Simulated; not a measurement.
# AgRhO2 in the delafossite structure: parallel and opposed starts

Several magnetic starts are tried on AgRhO2 in the delafossite structure.

Method: PBE with U = 1.9 eV on Rh d, ortho-atomic projectors; plane waves, U on orthogonalised atomic orbitals unless named otherwise, collinear spin, no spin–orbit coupling.

### 1. The starting structure

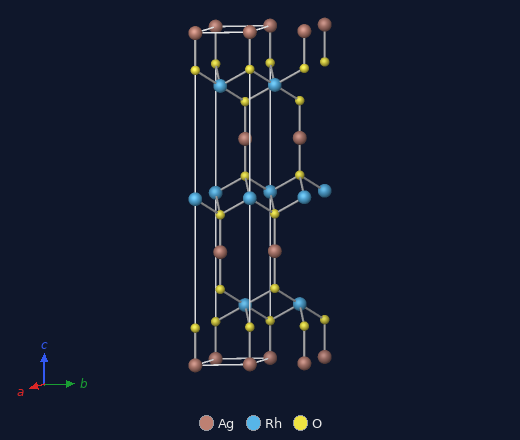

The cell as given, slightly off an axis (silver pink, rhodium blue, oxygen yellow). 1×2×1 cells are drawn. This picture shows the conventional cell, with its axes. Some periodic images of atoms are drawn too.

Coordinates:

```cif
data_structure
_symmetry_space_group_name_H-M 'R-3m:H'
_symmetry_Int_Tables_number 166
_cell_length_a 3.0780
_cell_length_b 3.0780
_cell_length_c 18.7088
_cell_angle_alpha 90.000
_cell_angle_beta 90.000
_cell_angle_gamma 120.000
_cell_volume 153.51
loop_
_atom_site_label
_atom_site_type_symbol
_atom_site_symmetry_multiplicity
_atom_site_Wyckoff_symbol
_atom_site_fract_x
_atom_site_fract_y
_atom_site_fract_z
_atom_site_occupancy
Ag1 Ag 3 a 0.00000 0.00000 0.00000 1
Rh1 Rh 3 b 0.33333 0.66667 0.16667 1
O1 O 6 c 0.00000 0.00000 0.11222 1
```

This cell was built for the study (delafossite prototype, lattice guessed from radii), not taken from an experiment; the compound need not form in this structure.

The cell was relaxed beforehand under PBE with U = 1.6 eV on Rh d, ortho-atomic projectors, D3(BJ) dispersion, from parallel moments.

### 2. A first run with parallel moments

One run in the crystal's own cell, under PBE with U = 1.9 eV on Rh d, ortho-atomic projectors, shows which elements keep a moment. Transition or f elements with 0.3 μB or more enter the spin model; moments induced on other atoms do not.

Input file input.yaml:

```yaml
crystal:
  lattice:
    - [1.539017773, 0.888552325, 6.23627602]
    - [-1.539017773, 0.888552325, 6.23627602]
    - [0.0, -1.777104651, 6.23627602]
  atoms:
    - { symbol: Ag, position: [0.0, 0.0, 0.0] }
    - { symbol: Rh, position: [0.5, 0.5, 0.5], spin: 1.0 }
    - { symbol: O, position: [0.112222959, 0.112222959, 0.112222959] }
    - { symbol: O, position: [0.887777041, 0.887777041, 0.887777041] }
magnetization:
  spin_polarized: true
kpoints:
  mp_grid: { grid: [10, 10, 10] }
hamiltonian:
  xc: pbe
  hubbard:
    sites: [{ species: Rh, l: d, u_eff: 1.9 }]
    projectors: ortho-atomic
scf:
  occupations: { method: fermi_dirac, width: 0.05 }
output:
  eigenvalues: true
```

Run with:

```console
dft run input.yaml --threads 4 --pin off --max-ram 8192MiB --backend cpu --events-out ev --progress --plain --runs-dir out
```

Numbers of over 12 decimals in the logs are rounded to 6 here.

The log of the run:

```text
basis.fft_grid_basis auto: the FFT boxes are laid along the combinations [[1, 0, -1], [0, 1, -1], [0, 0, 1]] of the cell's own vectors, 3.078, 3.078 and 6.485 Å long. The dense box has 24×24×45 points. Along the cell's own vectors, as sized, it would have 45×45×45, 3.52 times as many. Of the 12 symmetry operations that the crystal satisfies within crystal.symmetry.tolerance (time reversal apart; of a slab, those that [...]
Engine: dft, aarch64-unknown-linux-gnu
Pseudopotentials: kind: paw
Pseudopotential: Ag, paw, valence charge 19, recommended cutoff 420 eV (normal), Ag.paw
Pseudopotential: Rh, paw, valence charge 17, recommended cutoff 420 eV (normal), Rh.paw
Pseudopotential: O, paw, valence charge 6, recommended cutoff 420 eV (normal), O.paw
Functional definition: PBE
  parameter kappa = 0.804
  parameter beta = 0.066725
  exchange = pbe_x(kappa = kappa, mu = beta*pi^2/3)
  correlation = pbe_c(beta = beta)
Crystal: 4 atoms, lattice volume = 51.169 Å³
Basis set: ecut = 420 eV, 981 PW (Γ), FFT grids on a1−a3, a2−a3, a3
Bands: 30, of which v1, the nominal top of the filled ones, is band 24 counted from 1 (23 counted from 0)
Symmetry: 12 space group operations
Space group: R-3m (ITA 166), of the structure as read, at distance tolerance 3.7e-5 Å
Magnetic group: BNS 166.97 (UNI 1327), of the structure as read, at distance tolerance 3.7e-5 Å
k-points: 116 of 1000
Non-local potential: Ag, projectors of the file, l = 0: 3, l = 1: 2, l = 2: 2, l = 3: 1
Non-local potential: Rh, projectors of the file, l = 0: 3, l = 1: 2, l = 2: 2, l = 3: 1
Non-local potential: O, projectors of the file, l = 0: 2, l = 1: 2, l = 2: 1
PAW form: soft (Blöchl's): semilocal exchange-correlation on the pseudo side does not see the compensation charge
PAW one-centre angular grid: Ag, 590 points (default); XC on 64 Gauss nodes
PAW one-centre angular grid: Rh, 590 points (default); XC on 64 Gauss nodes
PAW one-centre angular grid: O, 110 points (default); XC on 64 Gauss nodes
Initial density: superposition of atomic densities (chi_scale 0.1, normalization cell, long waves kept (reshape's long-wave potential 0.92 eV rms))
Starting moments: Σ|m| = 1 μB on 1 of 4 sites
Initial wavefunctions: pseudopotential atomic-orbital guess
Functional: x = pbe(κ = 0.804, μ = 0.219515), c = pbe(β = 0.066725)
SCF iter   1: F=—  HF=-15127.777813 eV  |F-HF|=—  |Δ(HF+E_count)|=         —  Δρ=9.21e-2 (↑8.49e-2 ↓9.21e-2)  dr2=4.44e1  dr2_m=2.59e-1  M=1.591 μB ∫|m|=1.591 μB  β_m=1.00  ethr=3.10e-3  ⟨swp⟩=5.8  Hψ=25447  notcnv=0
preconditioner: auto → Kerker (q_TF=auto, 2.699 Å⁻¹)  [metal: Δε(μ)=0.011 eV  Ē_g=11.712 eV  σ=0.050 eV  W_gap=0.05  n_scr=16 (ndim 8)  ℏωp=29.4 eV  f_vac=0.004  D(μ)=2.18/eV (n_scr^D=22)]
[...]
iter 16 did not close the SCF: its close was put off for a magnetic moment that had not settled (scf_convergence_deferred on its scf_iter line)
SCF iter  16: F=-15124.496735 eV  HF=-15124.496735 eV  |F-HF|=4.73e-11  |Δ(HF+E_count)|=   1.02e-9  Δρ=8.93e-7 (↑5.68e-7 ↓8.93e-7)  dr2=3.18e-10  dr2_m=1.76e-10  M=0.000 μB ∫|m|=0.000 μB  β_m=0.95  ethr=2.85e-11  ⟨swp⟩=1.0  Hψ=19732  notcnv=0
SCF iter  17: F=-15124.496735 eV  HF=-15124.496735 eV  |F-HF|=1.82e-12  |Δ(HF+E_count)|=  2.27e-10  Δρ=1.71e-7 (↑1.71e-7 ↓1.33e-7)  dr2=3.16e-11  dr2_m=4.18e-12  M=0.000 μB ∫|m|=0.000 μB  ethr=1.00e-12  ⟨swp⟩=1.0  Hψ=18237  notcnv=0
SCF 1 converged in 17 iterations: F = -15124.496735 eV  dr2 = 3.16e-11
[...]
WARN: the starting moments were not kept: the SCF closed with an absolute magnetisation of 1.9e-6 μB, where they sum to 1 μB in size (1 site). That is at most 0.1 of that sum. Measured as dr2_m measures the in/out step, that magnetisation stands 5.6e-13 eV from none, at or under the dr2_threshold of 1.0e-7 eV: it is no larger than a step whose dr2_m would equal this threshold. The system may hold no moment; this SCF  [...]
SCF converged after 17 iterations
Magnetization: 0.0000 μB (24.0000 up, 24.0000 down)
Absolute magnetization: 0.0000 μB (∫|ρ↑−ρ↓|, with the PAW one-centre terms)
Spin contamination: 0.0000 ħ² per cell (⟨S²⟩ above its minimum at these occupations)
Per-site moments (μB) at R_I (Å): [(3.404181517755308e-7, 0.866069), (3.431802302346172e-7, 0.844931), (5.829938046335731e-8, 0.844931), (5.829938060251955e-8, 0.844931)]
Free energy (F): -15124.496735 eV
Harris-Foulkes:  -15124.496735 eV  (|F-HF|=1.82e-12)
Internal energy: -15124.496733 eV  (E = F + TS)
E sigma→0 (E₀):  -15124.496734 eV
Entropy (-TS):   -0.000002 eV (-0.001 meV/atom)
Fermi energy:    13.431012 eV
--- Per-component energies (eV) ---
  E_band       = -495.944759
  E_kinetic    = 1447.941506
  E_local      = -5252.337157  (includes V_loc(G=0)·N_el)
  E_nonlocal   = 533.731723
  E_hartree    = 2116.211035
  E_xc         = -551.356109
  E_vxc        = -697.809748  (∫ρ·V_xc dr)
  E_hubbard    = 1.003330  (on-site DFT+U / exact-exchange correction)
  E_vhub       = -5.175775  (the Hubbard potential's part of the band-sum identity)
  E_paw        = -7805.679366  (= ΣΔE_a)
  E_vpaw       = -754.723962  (= ΣTr[D̂ρ^β])
  E_aug_tail   = 0.006368  (compensation charges beyond the density's cutoff)
  E_ewald      = -5614.018063
  E_smearing   = -0.000002  (= −TS)
  E_closure    = 0.000000  (closes the sum)
  Σ components = -15124.496735   (vs F -15124.496735, Δ=0.00e0)
--- Band table (eV; the first three rows and the last of 232) ---
  k-point 0 ↑: bands = [... 20 lower, 10.4904, 10.9520, 10.9520, 11.7542, 14.6458, 16.3272, 16.3272, 19.0171, ... 2 higher]
  k-point 1 ↑: bands = [... 20 lower, 10.0284, 11.3160, 11.4599, 11.8056, 14.7935, 16.0134, 16.2634, 19.4560, ... 2 higher]
  k-point 2 ↑: bands = [... 20 lower, 10.1896, 11.5671, 11.9665, 11.9798, 14.9788, 15.5831, 16.1328, 20.3871, ... 2 higher]
  k-point 115 ↓: bands = [... 20 lower, 10.8949, 11.2296, 11.2296, 12.6734, 15.5102, 16.1716, 16.1716, 17.5035, ... 2 higher]
Occupation matrices written to <dir>
```

It took 8.2 s on 4 threads of Arm Neoverse V1, shared host; peak memory 0.62 GiB; 31 s of CPU time.

No atom keeps a moment above 0.05 μB.

The run ends non-magnetic; no element reaches 0.3 μB.

### 3. Parallel start

The parallel start is run again with a narrower occupation width, which is kinder to small moments.

input.yaml, as its differences from that of step 2:

```diff
@@ -20,3 +20,3 @@
 scf:
-  occupations: { method: fermi_dirac, width: 0.05 }
+  occupations: { method: fermi_dirac, width: 0.04 }
 output:
```

The log of the run:

```text
[...]
Crystal: 4 atoms, lattice volume = 51.169 Å³
Basis set: ecut = 420 eV, 981 PW (Γ), FFT grids on a1−a3, a2−a3, a3
Bands: 30, of which v1, the nominal top of the filled ones, is band 24 counted from 1 (23 counted from 0)
Symmetry: 12 space group operations
[...]
k-points: 116 of 1000
[...]
Starting moments: Σ|m| = 1 μB on 1 of 4 sites
[...]
SCF iter   1: F=—  HF=-15127.774527 eV  |F-HF|=—  |Δ(HF+E_count)|=         —  Δρ=9.24e-2 (↑8.49e-2 ↓9.24e-2)  dr2=4.45e1  dr2_m=2.64e-1  M=1.602 μB ∫|m|=1.602 μB  β_m=1.00  ethr=3.10e-3  ⟨swp⟩=5.6  Hψ=25454  notcnv=0
[...]
SCF iter  17: F=-15124.496735 eV  HF=-15124.496735 eV  |F-HF|=1.27e-11  |Δ(HF+E_count)|=  4.55e-11  Δρ=1.07e-7 (↑1.07e-7 ↓9.71e-8)  dr2=1.49e-11  dr2_m=1.56e-12  M=0.000 μB ∫|m|=0.000 μB  ethr=1.30e-12  ⟨swp⟩=1.0  Hψ=16726  notcnv=0
SCF 1 converged in 17 iterations: F = -15124.496735 eV  dr2 = 1.49e-11
[...]
SCF converged after 17 iterations
Magnetization: 0.0000 μB (24.0000 up, 24.0000 down)
Absolute magnetization: 0.0000 μB (∫|ρ↑−ρ↓|, with the PAW one-centre terms)
[...]
Per-site moments (μB) at R_I (Å): [(2.560338083954942e-7, 0.866069), (1.853040191659171e-7, 0.844931), (2.7812987813738257e-8, 0.844931), (2.7812987877947014e-8, 0.844931)]
Free energy (F): -15124.496735 eV
[...]
Internal energy: -15124.496735 eV  (E = F + TS)
E sigma→0 (E₀):  -15124.496735 eV
Entropy (-TS):   -0.000000 eV (-0.000 meV/atom)
Fermi energy:    13.422505 eV
[...]
--- Band table (eV; the first three rows and the last of 232) ---
  k-point 0 ↑: bands = [... 20 lower, 10.4904, 10.9520, 10.9520, 11.7542, 14.6458, 16.3272, 16.3272, 19.0171, ... 2 higher]
  k-point 1 ↑: bands = [... 20 lower, 10.0284, 11.3160, 11.4599, 11.8056, 14.7935, 16.0134, 16.2634, 19.4560, ... 2 higher]
  k-point 2 ↑: bands = [... 20 lower, 10.1896, 11.5671, 11.9665, 11.9798, 14.9788, 15.5831, 16.1328, 20.3871, ... 2 higher]
  k-point 115 ↓: bands = [... 20 lower, 10.8949, 11.2296, 11.2296, 12.6734, 15.5102, 16.1716, 16.1716, 17.5035, ... 2 higher]
Occupation matrices written to <dir>
```

Elapsed: 8.6 s, on 4 threads; peak memory 0.62 GiB; 32 s of CPU time.

No atom keeps a moment above 0.05 μB.

The run ends non-magnetic.

### 4. Compensated q=(0,0,1/2) +− start

Some crystals lose a parallel moment but keep an opposed one, so this pattern is tried.

Input file input.yaml:

```yaml
crystal:
  lattice:
    - [1.539017773, 0.888552325, 6.23627602]
    - [-1.539017773, 0.888552325, 6.23627602]
    - [0.0, -3.554209302, 12.47255204]
  atoms:
    - { symbol: Ag, position: [0.0, 0.0, 0.0] }
    - { symbol: Ag, position: [0.0, 0.0, 0.5] }
    - { symbol: Rh, position: [0.5, 0.5, 0.25], spin: 1.0 }
    - { symbol: Rh, position: [0.5, 0.5, 0.75], spin: -1.0 }
    - { symbol: O, position: [0.112222959, 0.112222959, 0.0561114795] }
    - { symbol: O, position: [0.112222959, 0.112222959, 0.5561114795] }
    - { symbol: O, position: [0.887777041, 0.887777041, 0.4438885205] }
    - { symbol: O, position: [0.887777041, 0.887777041, 0.9438885205] }
magnetization:
  spin_polarized: true
kpoints:
  mp_grid: { grid: [10, 10, 5] }
hamiltonian:
  xc: pbe
  hubbard:
    sites: [{ species: Rh, l: d, u_eff: 1.9 }]
    projectors: ortho-atomic
scf:
  occupations: { method: fermi_dirac, width: 0.04 }
output:
  eigenvalues: true
  write_density: true
  write_potential: true
  elf: true
  volumetric_format: npy
```

The log of the run:

```text
[...]
Crystal: 8 atoms, lattice volume = 102.337 Å³
Basis set: ecut = 420 eV, 1979 PW (Γ), FFT grids on a1−a2, a2, −a1−a2+a3
Bands: 59, of which v1, the nominal top of the filled ones, is band 48 counted from 1 (47 counted from 0)
Symmetry: 4 space group operations
[...]
k-points: 141 of 500
[...]
Starting moments: Σ|m| = 2 μB on 2 of 8 sites
[...]
k-point 1 ↑: bands = [... 44 lower, 11.8056, 11.8540, 11.9516, 12.3250, 14.7935, 15.2682, 15.7074, 16.0134, ... 7 higher]
  k-point 2 ↑: bands = [... 44 lower, 11.9665, 11.9798, 12.1375, 12.2161, 14.9788, 15.0101, 15.5394, 15.5831, ... 7 higher]
  k-point 140 ↓: bands = [... 44 lower, 11.9786, 12.0577, 12.5038, 12.6768, 13.9430, 14.4429, 16.0700, 16.0999, ... 7 higher]
Occupation matrices written to <dir>
[key lines of the parts left out:]
SCF converged after 17 iterations
Magnetization: 0.0000 μB (48.0000 up, 48.0000 down)
Free energy (F): -30248.993482 eV
Fermi energy:    13.422511 eV
```

The job ended after 66 s (4 threads; peak memory 2 GiB).

No atom keeps a moment above 0.05 μB.

The run ends non-magnetic.

### 5. Compensated q=(0,1/2,1/2) +− start

Some crystals lose a parallel moment but keep an opposed one, so this pattern is tried.

This run holds the same structure in another cell (b 6.485 → 12.969 Å, c 12.969 → 12.599 Å, α 27.5 → 13.7°, β 27.5 → 24.0°).

input.yaml, the sections that differ from step 4:

```yaml
crystal:
  lattice:
    - [1.539017773, 0.888552325, 6.23627602]
    - [-3.078035546, 1.77710465, 12.47255204]
    - [-1.539017773, -0.888552326, 12.47255204]
  atoms:
    - { symbol: Ag, position: [0.0, 0.0, 0.0] }
    - { symbol: Ag, position: [0.0, 0.5, 0.0] }
    - { symbol: Rh, position: [0.5, 0.0, 0.5], spin: 1.0 }
    - { symbol: Rh, position: [0.5, 0.5, 0.5], spin: -1.0 }
    - { symbol: O, position: [0.112222959, 0.0, 0.112222959] }
    - { symbol: O, position: [0.112222959, 0.5, 0.112222959] }
    - { symbol: O, position: [0.887777041, 0.0, 0.887777041] }
    - { symbol: O, position: [0.887777041, 0.5, 0.887777041] }
kpoints:
  mp_grid: { grid: [10, 10, 10] }
output:
  eigenvalues: true
# magnetization, hamiltonian, scf: as in step 4
```

The log of the run:

```text
[...]
Crystal: 8 atoms, lattice volume = 102.337 Å³
Basis set: ecut = 420 eV, 1979 PW (Γ), FFT grids on a1, a2−a3, −2a1+a3
Bands: 59, of which v1, the nominal top of the filled ones, is band 48 counted from 1 (47 counted from 0)
Symmetry: 4 space group operations
[...]
k-points: 312 of 1000
[...]
Starting moments: Σ|m| = 2 μB on 2 of 8 sites
[...]
k-point 1 ↑: bands = [... 44 lower, 11.8057, 11.8295, 11.9044, 12.6315, 14.7935, 15.0432, 16.0134, 16.0726, ... 7 higher]
  k-point 2 ↑: bands = [... 44 lower, 11.9665, 11.9798, 12.0534, 12.6832, 14.9544, 14.9788, 15.5832, 15.7780, ... 7 higher]
  k-point 311 ↓: bands = [... 44 lower, 12.1740, 12.1740, 12.3636, 12.3636, 14.7325, 14.7325, 15.9997, 15.9997, ... 7 higher]
Occupation matrices written to <dir>
[key lines of the parts left out:]
SCF converged after 17 iterations
Magnetization: 0.0000 μB (48.0000 up, 48.0000 down)
Free energy (F): -30248.993434 eV
Fermi energy:    13.428654 eV
```

Run time: 2.7 min. Hardware: 4 threads; peak memory 3.8 GiB.

No atom keeps a moment above 0.05 μB.

The run ends non-magnetic.

### 6. What came out

* start “parallel +”: non-magnetic
* start “compensated q=(0,0,1/2) +−”: non-magnetic
* start “compensated q=(0,1/2,1/2) +−”: non-magnetic

AgRhO2 in the delafossite structure keeps no moment at this level from any start that finished. The cell was built from a prototype and relaxed; a distortion that needs a larger cell, or another structure that the compound may prefer, is not captured.

[Logs and program files are shortened in this print: banners, set-up blocks, solver, clock and traceback lines can be left out without a mark of their own.]

[Logs are printed without paths, hosts, clocks, repeated set-up lines and the standing remarks that a program may print on its own settings, such as how far it seeks lower states.]

[Hosts, paths, dates, database ids (printed as entryN), source tags and the programs' standing remarks are cut or masked in the printed files.]

[Where a cell is said to come from a database of computed structures, the database is the Materials Project.]
